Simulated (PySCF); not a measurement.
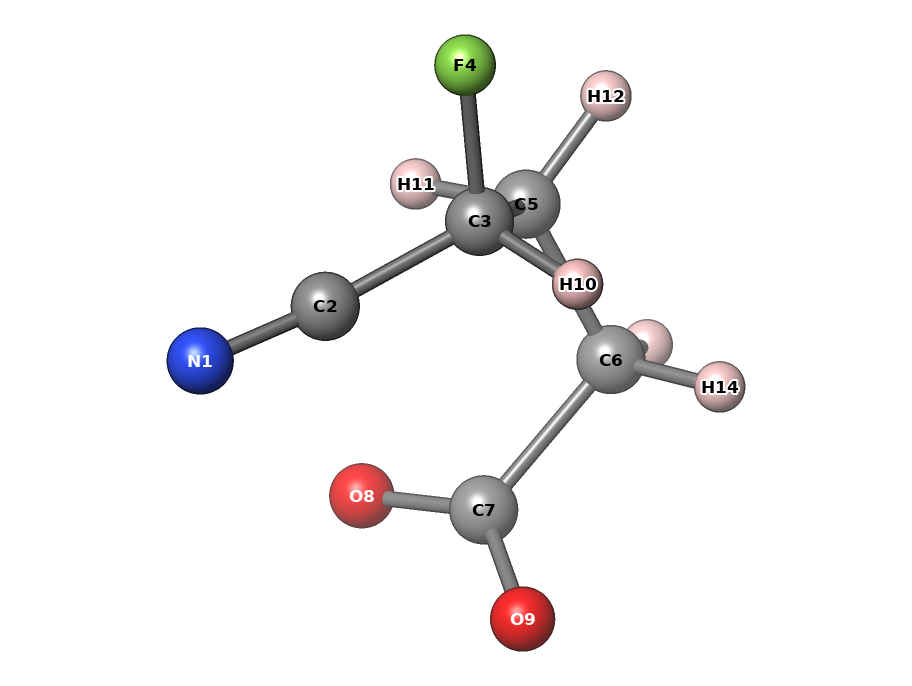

C5 lies behind C3. The molecule seen a little off the C3–C5 bond, C3 in front. Atoms fade into the background with distance from the viewer. The species has charge −1 and is a spin singlet. Geometry: an image of a reaction path computed with GFN2-xTB, not a minimum.

What is the torsion angle F4–C3–C5–C6? The sign is positive where the front bond must turn clockwise to cover the back bond.

Answer. 156°, antiperiplanar (anti).

Time and hardware: the PBE0/pcSseg-1 NMR shielding run behind this (14 atoms in its input) took 28 s on one thread of Arm Neoverse V1, with a peak memory of 0.8 GiB. The host was shared with other jobs, which can slow a run.
